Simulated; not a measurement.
## Single-point calculation, with input and output: GaF₂

System: GaF₂, multiplicity 2.
Method: r2SCAN/def2-SVP, UKS.

The geometry was optimised with r2SCAN/def2-SVP.

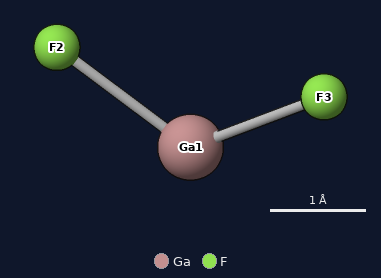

**Figure 1.** The structure (ball-and-stick view, seen at a tilt; atoms are numbered from 1 in the order of the input). Sticks mark near contacts.

### Input
```yaml
crystal:
  periodic: [false, false, false]
  atoms:
    - {symbol: Ga, position_ang: [0.283863, -0.714345, 0.041937]}
    - {symbol: F, position_ang: [1.700048, -1.095351, 1.009977]}
    - {symbol: F, position_ang: [-0.470011, -2.074904, -0.775614]}
basis:
  gaussian:
    orbitals: def2-SVP
magnetization:
  spin_polarized: true
  initial_magnetization: 1
hamiltonian:
  xc: r2scan
```

Machine: 1 thread of Arm Neoverse V2, 24 GiB of memory available, shared host.

Command:
```bash
dft run molecule.yaml --threads 1 --pin off --max-ram 3480MiB --events-out events.jsonl --progress --plain --runs-dir runs
```

### What the program printed
```
Functional definition: r2SCAN
  name "r2SCAN"
  parameter k0 = 0.174
  parameter k1 = 0.065
  parameter a1 = 4.9479
  exchange = r2scan_x(k0 = k0, k1 = k1, a1 = a1)
  correlation = r2scan_c
651 factors; their error is unknown
mean field evaluation 1: about -57794.6999 eV, gradient 3.8e1 eV
mean field evaluation 2: about -57757.4754 eV, gradient 1.1e2 eV
mean field evaluation 4: about -57799.4442 eV, gradient 3.7e0 eV
mean field evaluation 8: about -57799.4416 eV, gradient 2.8e-2 eV
mean field evaluation 16: about -57799.4416 eV, gradient 2.6e-5 eV
mean field -57799.44156147 eV, -2124.0902995152 hartree, gradient 2.6e-5 eV, S^2 0.753107; 0 other end points of the search recorded, 0 dependent functions left out
reference -57799.44157512 eV, -2124.0903000169 hartree; 25, 24 occupied and 35, 36 virtual orbitals, 651 factors
Total energy: -57799.44157512 eV, -2124.0903000169 hartree
```

### Summary

| quantity | value |
| --- | --- |
| outcome | converged |
| total energy | −2124.090300 hartree |
| basis functions | 60 |
| ⟨S²⟩ | 0.753 |
| SCF solution under orbital rotations | stable |
| wall time | 3.9 s |
| peak memory | 0.13 GiB |
